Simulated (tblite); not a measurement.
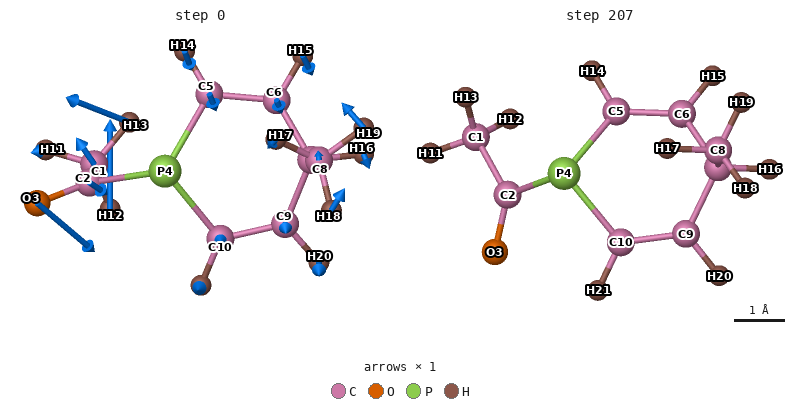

The structure of C$_{8}$H$_{11}$OP before (left) and after (right) a relaxation, at one scale. The blue arrows give the displacements, at their true length.

The picture is a ball-and-stick view, seen at a tilt.

Computed with tblite 0.8.0, GFN2-xTB geometry optimisation, gas phase. 

Summarise the run.

The energy falls by 21.1 kcal/mol in 207 geometry steps. The O atom moves most after the best rigid fit: 1.94 Å. Largest moves by element: O 1.94 Å, H 1.82 Å, C 0.71 Å, P 0.11 Å. Near-neighbour distances that change, for instance: C–P 1.872 → 1.811 Å, C–H 1.135 → 1.088 Å, C–P 1.850 → 1.806 Å, C–C 1.461 → 1.503 Å. Among the angles between lasting bonds that change: C–P–C 109.5° → 100.9°, P–C–C 112.9° → 121.0°, P–C–C 114.3° → 121.5°. Among other motions, torsion angles change about C–P by about 80°, C–C by about 25°.
